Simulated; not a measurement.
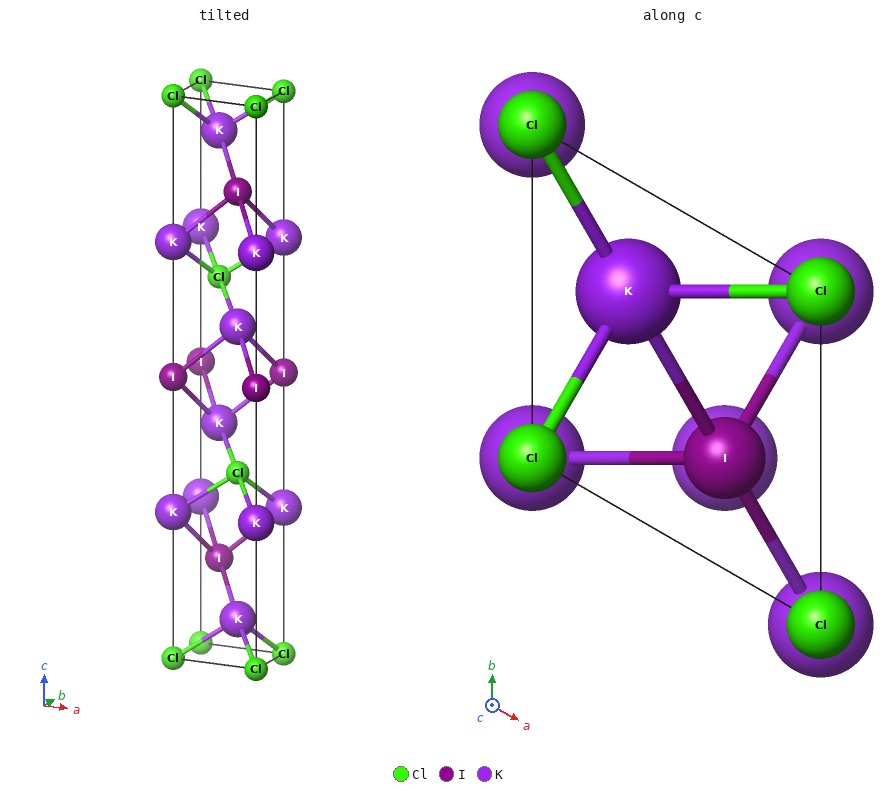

A ball-and-stick rendering, viewed slightly off an axis and along the c axis. The parallelepiped is the conventional unit cell.

K2ICl, space group R-3m (No. 166), a = 4.715 Å, b = 4.715 Å, c = 23.291 Å, α = 90.00°, β = 90.00°, γ = 120.00°. Starting structure: a structure type filled with these elements by a generator (whether the compound takes this form wasn't checked). Earlier steps of the study may have refined or changed the cell and positions. It was run through an electronic-structure code as a DFT input.

This one geometry was computed with an electronic-structure code (DFT, plane waves, PAW) at five levels of theory: PBE with spin-orbit coupling, HSE06, r2SCAN, PBE0 and PBE. It was relaxed beforehand with r2SCAN.

**How does the band gap change with the level of theory?**

PBE with spin-orbit coupling: a gap of 3.49 eV, direct; PBE: a gap of 3.81 eV, direct; r2SCAN: a gap of 4.38 eV, direct; HSE06: a gap of 4.82 eV, direct; PBE0: a gap of 5.52 eV, direct.

**Collect the results in a table.**

| level | cutoff (eV) | k-mesh of the run's cell | gap (eV) | pressure (GPa) |
| --- | --- | --- | --- | --- |
| PBE with spin-orbit coupling | 420 | 6×6×6 | 3.49 | 0.6 |
| HSE06 | 420 | 4×4×4 | 4.82 | 0.4 |
| r2SCAN | 500 | 6×6×6 | 4.38 | 0.0 |
| PBE0 | 420 | 4×4×4 | 5.52 | 0.3 |
| PBE | 420 | 6×6×6 | 3.81 | 0.6 |

Gaps are taken on the k-mesh, the band path or extra points of each run.

Cost: 5 timed runs behind this (inputs of 4 atoms) needed 9.1 s to 3.8 min of wall time each (median 42 s), on 2 threads (processor not recorded). Among them: PBE band structure, 9.1 s; r2SCAN single point, 13 s; PBE0 single point, 3.5 min; HSE06 single point, 3.8 min. This isn't a like-for-like benchmark. The program was a development build.
